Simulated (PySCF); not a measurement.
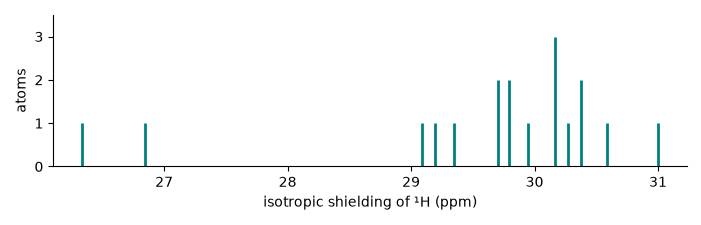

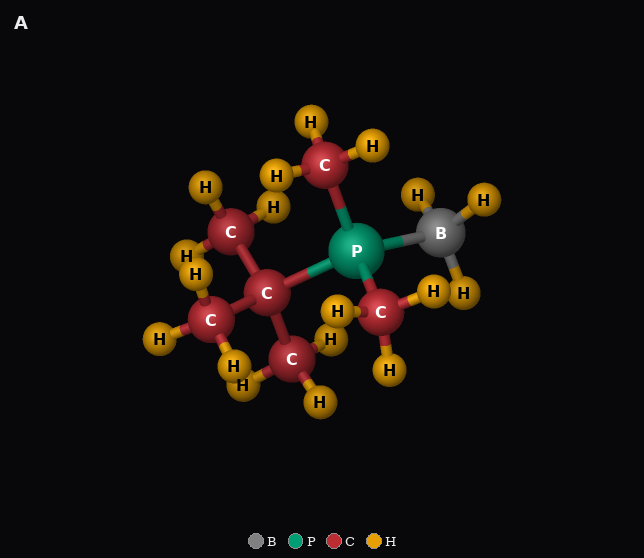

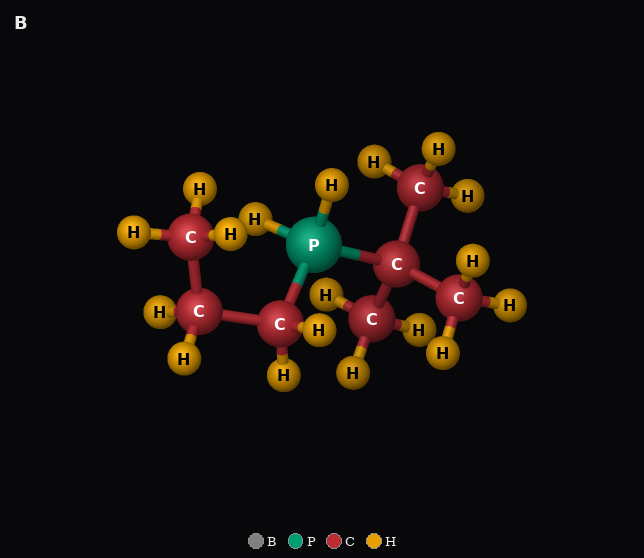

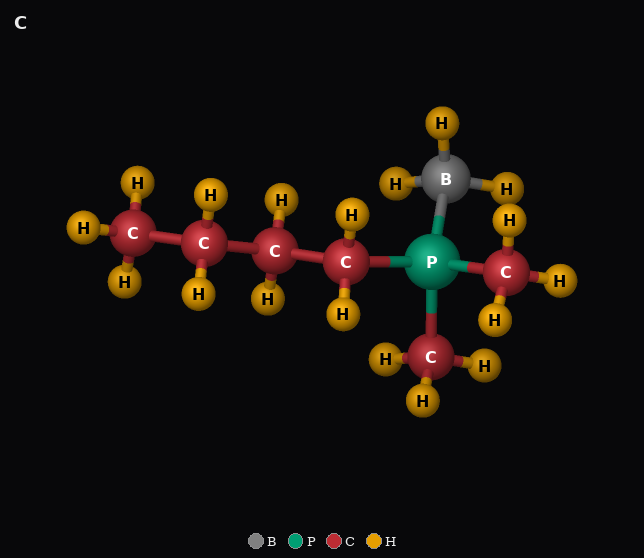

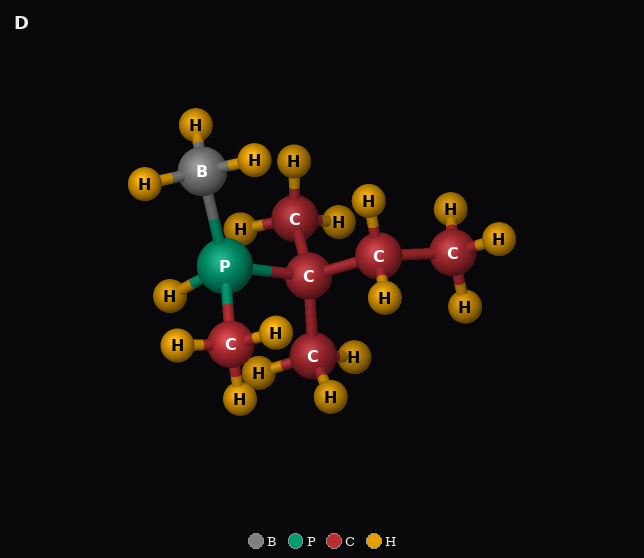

The sticks are computed shieldings of one of the molecules, for one fixed geometry (GFN2-xTB) with near-equal lines merged to their mean. Low shielding means a high chemical shift. Method: GIAO PBE0/pcSseg-1 NMR shielding, non-relativistic, gas phase (PySCF 2.14.0).

> Match the spectrum to a structure.

B, `CCC[PH2+]C(C)(C)C`. Its 18 H atoms give lines at 26.33, 26.84, 29.09, 29.19, 29.35, 29.71 (2 atoms), 29.79 (2 atoms), 29.94, 30.17 (3 atoms), 30.27, 30.38 (2 atoms), 30.59, 31.00 ppm.

The geometry is semi-empirical. Around B, P such bond lengths and angles can be off by a tenth of an ångström or more and by several degrees, and values that hang on the shape move with them.

Run times: 4 timed runs behind this (PBE0/pcSseg-1 NMR shielding; inputs of 26 atoms) took 41 to 63 s of wall time each, on one thread of Arm Neoverse V1 or Arm Neoverse V2. The hosts were shared, so the times are rough.
